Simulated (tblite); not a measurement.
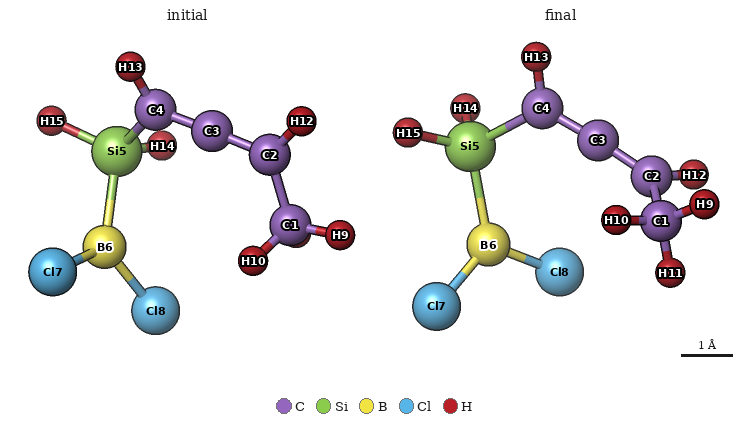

The structure of C$_{4}$H$_{7}$BCl$_{2}$Si before (left) and after (right) a relaxation, at one scale.

The picture is a ball-and-stick view, seen from a free direction.

Level of theory: tblite, GFN2-xTB geometry optimisation, gas phase. 

What changed between the two?

The energy falls by 1.765 eV in 242 geometry steps. The largest move after the best rigid fit is that of H12, 2.28 Å. Largest moves by element: H 2.28 Å, Cl 1.44 Å, C 0.83 Å, B 0.49 Å, Si 0.47 Å. Near-neighbour distances that change, for instance: B6–Cl7 1.849 → 1.723 Å, B6–Cl8 1.832 → 1.722 Å, C4–Si5 1.828 → 1.894 Å, Si5–B6 1.946 → 1.991 Å. Among the angles between lasting bonds that change: B6–Si5–H14 108.4° → 113.6°, C1–C2–H12 121.0° → 116.0°, B6–Si5–H15 109.7° → 113.6°. Among other motions, groups turn about C1–C2 by about 60°, Si5–B6 by about 55°, C4–Si5 by about 50°. The run took 3.3 s on 1 thread of AMD EPYC 7R43 64-Core Processor, on a shared host.
